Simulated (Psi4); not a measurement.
Single-point calculation of SnH₄O₂

System: SnH₄O₂, SMILES [OH][SnH2][OH].
Method: B3LYP/def2-TZVPP, RKS, dispersion D4, core potentials def2 (Psi4 1.11).

The geometry was optimised with PBE0/def2-TZVP.

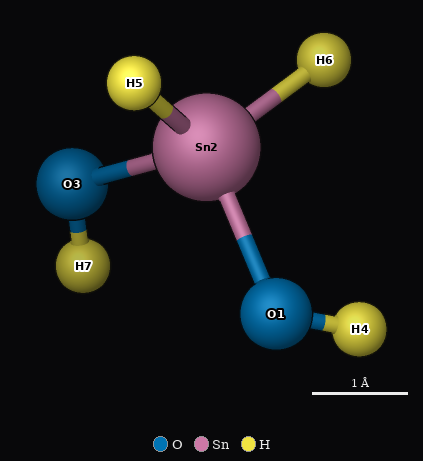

Figure 1. The structure as given in the input (ball-and-stick view, seen at a tilt; atoms are numbered from 1 in the order of the input). Sticks mark near contacts.

Summary:

```csv
quantity,value
outcome,converged
total energy,−367.326130 hartree
dispersion energy,−0.006280 hartree
basis functions,168
HOMO,−8.10 eV
LUMO,−0.77 eV
dipole moment,2.08 D
hardware,"2 threads of AMD EPYC (Zen 3), 192 GiB of memory available, shared host"
wall time,19 s (CPU time 56 s)
peak memory,1.7 GiB
```

Input (h4o2sn.py):
```python
import psi4

psi4.set_memory('3300 MB')
psi4.set_num_threads(2)
psi4.core.set_output_file('output.dat', False)

m = psi4.geometry("""
0 1
O
Sn 1 1.96436
O 2 1.958357 1 105.24003
H 1 0.959303 2 113.31197 3 108.04513
H 2 1.696015 3 106.41415 1 -115.13228
H 2 1.708861 5 117.30987 3 123.40086
H 3 0.960441 2 111.95296 5 -136.38231
symmetry c1
""")

psi4.set_options({
    'basis': 'def2-TZVPP',
    'scf_type': 'df',
    'dft_radial_points': 99,
    'dft_spherical_points': 590,
})

E, wfn = psi4.energy("b3lyp-d4", molecule=m, return_wfn=True)
print(f'b3lyp-d4 energy: {E:.10f} Eh')
```

Command:
```bash
python h4o2sn.py
```

The program's output:
```
=> Loading Basis Set <=

    Name: DEF2-TZVPP
    Role: ORBITAL
    Keyword: BASIS

    !!!  WARNING: ECP capability is in beta. Please check occupations closely.  !!!

   => B3LYP-D4(BJ,EEQ)ATM: Empirical Dispersion <=

        a1 =       0.408680
        a2 =       4.538071
       alp =      16.000000
        s6 =       1.000000
        s8 =       2.029294
        s9 =       1.000000
        ga =       3.000000
        gc =       2.000000
        wf =       6.000000

         ---------------------------------------------------------
                                   SCF
                              RKS Reference
                        2 Threads,   3147 MiB Core
         ---------------------------------------------------------

  ==> Geometry <==

    Molecular point group: c1
    Full point group: C1

    Geometry (in Angstrom), charge = 0, multiplicity = 1:

       Center              X                  Y                   Z               Mass
    ------------   -----------------  -----------------  -----------------  -----------------
         O            0.007243885432     0.198907980538    -1.806316637870    15.994914619570
         SN           0.007243885432     0.198907980538     0.158043362130   119.902201630000
         O            0.007243885432    -1.690579633762     0.672823601510    15.994914619570
         H           -0.830411822193     0.471808455617    -2.185948686035     1.007825032230
         H            1.480118000023     0.842938333731     0.698722219640     1.007825032230
         H           -1.425835177693     0.950080995574     0.707797323129     1.007825032230
         H           -0.315616525905    -2.255246810880    -0.033829813084     1.007825032230

  Running in c1 symmetry.

  Rotational constants: A =      0.35351  B =      0.19012  C =      0.13340 [cm^-1]
  Rotational constants: A =  10597.97519  B =   5699.58761  C =   3999.08393 [MHz]
  Nuclear repulsion =  146.852811927525153

  Charge       = 0
  Multiplicity = 1
  Electrons    = 42
  Nalpha       = 21
  Nbeta        = 21

  ==> Algorithm <==

  SCF Algorithm Type is DF.
  DIIS enabled.
  MOM disabled.
  Fractional occupation disabled.
  Guess Type is SAD.
  Energy threshold   = 1.00e-06
  Density threshold  = 1.00e-06
  Integral threshold = 1.00e-12

  ==> Primary Basis <==

  Basis Set: DEF2-TZVPP
    Blend: DEF2-TZVPP
    Number of shells: 62
    Number of basis functions: 168
    Number of Cartesian functions: 191
    Spherical Harmonics?: true
    Max angular momentum: 3

  Core potential: DEF2-TZVPP
    Number of shells: 4
    Number of ECP primitives: 18
    Number of ECP core electrons: 28
    Max angular momentum: 3

  ==> DFT Potential <==

   => LibXC <=

    Version 7.1.2

   => Composite Functional: B3LYP-D4BJEEQATM <=

    B3LYP-d4bjeeqatm Hyb-GGA Exchange-Correlation Functional

    Deriv               =              1
    GGA                 =           TRUE
    Meta                =          FALSE

    Exchange Hybrid     =           TRUE
    MP2 Hybrid          =          FALSE

   => Exchange Functionals <=

    0.0800   Slater exchange
    0.7200         Becke 88

   => Exact (HF) Exchange <=

    0.2000               HF

   => Correlation Functionals <=

    0.1900   Vosko, Wilk & Nusair (VWN5_RPA)
    0.8100   Lee, Yang & Parr

   => LibXC Density Thresholds  <==

    XC_HYB_GGA_XC_B3LYP:  1.00E-15

   => Molecular Quadrature <=

    Radial Scheme          =       TREUTLER
    Pruning Scheme         =           NONE
    Nuclear Scheme         =       TREUTLER

    Blocking Scheme        =         OCTREE
    BS radius alpha        =              1
    Pruning alpha          =              1
    Radial Points          =             99
    Spherical Points       =            590
    Total Points           =         392180
    Total Blocks           =           2798
    Max Points             =            256
    Max Functions          =            166
    Weights Tolerance      =       1.00E-15

   => Loading Basis Set <=

    Name: (DEF2-TZVPP AUX)
    Role: JKFIT
    Keyword: DF_BASIS_SCF

  ==> Integral Setup <==

  DFHelper Memory: AOs need 0.100 GiB; user supplied 1.001 GiB.
  SCF_SUBTYPE=INCORE selected. In-core MEM_DF algorithm will be used.
  Using in-core AOs.

  ==> MemDFJK: Density-Fitted J/K Matrices <==

    J tasked:                   Yes
    K tasked:                   Yes
    wK tasked:                   No
    Memory [MiB]:              1024
    Algorithm:                 Core
    Schwarz Cutoff:           1E-12
    Mask sparsity (%):       2.3313
    Fitting Condition:        1E-10

   => Auxiliary Basis Set <=

  Basis Set: (DEF2-TZVPP AUX)
    Blend: DEF2-UNIVERSAL-JKFIT
    Number of shells: 120
    Number of basis functions: 444
    Number of Cartesian functions: 575
    Spherical Harmonics?: true
    Max angular momentum: 5

  Cached 100.0% of DFT collocation blocks in 1.304 [GiB].

  Minimum eigenvalue in the overlap matrix is 2.2571572869E-03.
  Reciprocal condition number of the overlap matrix is 4.0982742386E-04.
    Using symmetric orthogonalization.

  ==> Pre-Iterations <==

  SCF Guess: Superposition of Atomic Densities via on-the-fly atomic UHF (no occupation information).

 WARNING: Atomic UHF is not converging! Try casting from a smaller basis or call Rob at CCMST.
   -------------------------
    Irrep   Nso     Nmo
   -------------------------
     A        168     168
   -------------------------
    Total     168     168
   -------------------------

  ==> Iterations <==

                           Total Energy        Delta E     RMS |[F,P]|

   @DF-RKS iter SAD:  -365.63115759337052   -3.65631e+02   0.00000e+00
   @DF-RKS iter   1:  -366.79346615311272   -1.16231e+00   7.14308e-03 ADIIS/DIIS
   @DF-RKS iter   2:  -365.21050356864691    1.58296e+00   1.32400e-02 ADIIS/DIIS
   @DF-RKS iter   3:  -367.29797225667824   -2.08747e+00   1.63146e-03 ADIIS/DIIS
   @DF-RKS iter   4:  -367.32343227870916   -2.54600e-02   5.61851e-04 ADIIS/DIIS
   @DF-RKS iter   5:  -367.32601942781378   -2.58715e-03   9.42597e-05 DIIS
   @DF-RKS iter   6:  -367.32611706780176   -9.76400e-05   3.62080e-05 DIIS
   @DF-RKS iter   7:  -367.32612622137594   -9.15357e-06   2.00437e-05 DIIS
   @DF-RKS iter   8:  -367.32613019490390   -3.97353e-06   2.53278e-06 DIIS
   @DF-RKS iter   9:  -367.32613026572358   -7.08197e-08   3.03607e-07 DIIS
  Energy and wave function converged.

  ==> Post-Iterations <==

   Electrons on quadrature grid:
      Ntotal   =   41.9999987856 ; deviation = -1.214e-06

    Orbital Energies [Eh]
    ---------------------

    Doubly Occupied:

       1A    -19.120213     2A    -19.113329     3A     -5.116900
       4A     -3.458901     5A     -3.457628     6A     -3.456824
       7A     -1.065458     8A     -1.054586     9A     -1.043032
      10A     -1.039670    11A     -1.039168    12A     -0.966072
      13A     -0.943033    14A     -0.544606    15A     -0.473578
      16A     -0.432109    17A     -0.366430    18A     -0.347214
      19A     -0.334095    20A     -0.308372    21A     -0.297827

    Virtual:

      22A     -0.028116    23A     -0.018434    24A      0.005367
      25A      0.054337    26A      0.073220    27A      0.080873
      28A      0.090193    29A      0.120604    30A      0.148748
      31A      0.192776    32A      0.215582    33A      0.242600
      34A      0.282394    35A      0.300430    36A      0.305976
      37A      0.350869    38A      0.376606    39A      0.410586
      40A      0.437727    41A      0.480445    42A      0.503616
      43A      0.509835    44A      0.518510    45A      0.551557
      46A      0.576889    47A      0.608561    48A      0.621774
      49A      0.623481    50A      0.660884    51A      0.681486
      52A      0.717943    53A      0.738835    54A      0.770058
      55A      0.803653    56A      0.810173    57A      0.869461
      58A      0.891472    59A      0.943766    60A      0.971866
      61A      0.977095    62A      1.008454    63A      1.018100
      64A      1.027626    65A      1.059994    66A      1.072624
      67A      1.097951    68A      1.112251    69A      1.116213
      70A      1.148822    71A      1.226980    72A      1.254654
      73A      1.261697    74A      1.464341    75A      1.529118
      76A      1.731086    77A      1.742799    78A      1.777887
      79A      1.826754    80A      1.843688    81A      1.864012
      82A      1.892040    83A      1.911487    84A      2.029924
      85A      2.106433    86A      2.235706    87A      2.285379
      88A      2.302680    89A      2.364016    90A      2.370855
      91A      2.393919    92A      2.422479    93A      2.464298
      94A      2.481719    95A      2.587947    96A      2.622703
      97A      2.646900    98A      2.690957    99A      2.807744
     100A      2.864087   101A      3.048003   102A      3.093834
     103A      3.190460   104A      3.206851   105A      3.227258
     106A      3.243013   107A      3.259228   108A      3.274862
     109A      3.285725   110A      3.294264   111A      3.336499
     112A      3.349552   113A      3.354761   114A      3.444799
     115A      3.468740   116A      3.543232   117A      3.599094
     118A      3.615973   119A      3.657036   120A      3.730917
     121A      3.770826   122A      3.776757   123A      3.877510
     124A      3.893479   125A      3.931173   126A      3.939808
     127A      3.983100   128A      4.029441   129A      4.031552
     130A      4.095880   131A      4.111037   132A      4.218799
     133A      4.235155   134A      4.492648   135A      4.601288
     136A      4.856401   137A      4.870154   138A      5.179403
     139A      5.181004   140A      5.196399   141A      5.215077
     142A      5.419294   143A      5.445732   144A      5.455607
     145A      5.466727   146A      6.384589   147A      6.389091
     148A      6.447606   149A      6.455082   150A      6.466425
     151A      6.495278   152A      6.591334   153A      6.603269
     154A      6.643408   155A      6.654126   156A      6.765093
     157A      6.768999   158A      7.125145   159A      7.145651
     160A      7.342537   161A      7.346713   162A     36.658053
     163A     36.984127   164A     37.057500   165A     37.142136
     166A     43.514887   167A     43.563463   168A    112.956102

    Final Occupation by Irrep:
              A
    DOCC [    21 ]
    NA   [    21 ]
    NB   [    21 ]

  @DF-RKS Final Energy:  -367.32613026572358

   => Energetics <=

    Nuclear Repulsion Energy =            146.8528119275251527
    One-Electron Energy =                -879.1459557880178863
    Two-Electron Energy =                 394.8476235267551147
    DFT Exchange-Correlation Energy =     -29.8743297975884801
    Empirical Dispersion Energy =          -0.0062801343975322
    VV10 Nonlocal Energy =                  0.0000000000000000
    Total Energy =                       -367.3261302657235774

Computation Completed

Properties will be evaluated at   0.000000,   0.000000,   0.000000 [a0]

Properties computed using the SCF density matrix

 Multipole Moments:

 ------------------------------------------------------------------------------------
     Multipole            Electronic (a.u.)      Nuclear  (a.u.)        Total (a.u.)
 ------------------------------------------------------------------------------------

 L = 1.  Multiply by 2.5417464519 to convert [e a0] to [Debye]
 Dipole X            :          0.9196707           -1.5429196           -0.6232489
 Dipole Y            :         14.7840013          -14.2633064            0.5206949
 Dipole Z            :         12.0034089          -12.1022772           -0.0988683
 Magnitude           :                                                    0.8181304

 ------------------------------------------------------------------------------------

	total time  =         17 seconds =       0.28 minutes
```

Standard output:
```
b3lyp-d4 energy: -367.3261302657 Eh
```

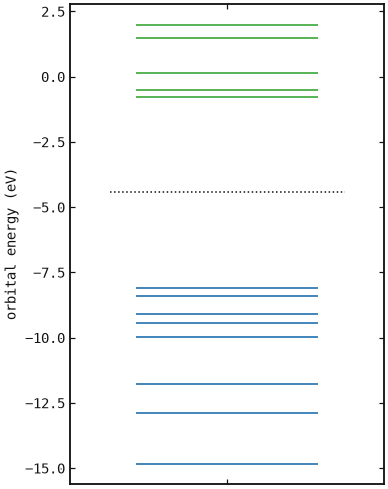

Figure 2. Orbital energies near the frontier; the dotted line parts filled from empty levels, and levels within 0.02 eV of each other stand side by side. Highest filled −8.10 eV, lowest empty −0.77 eV, 7.33 eV apart.
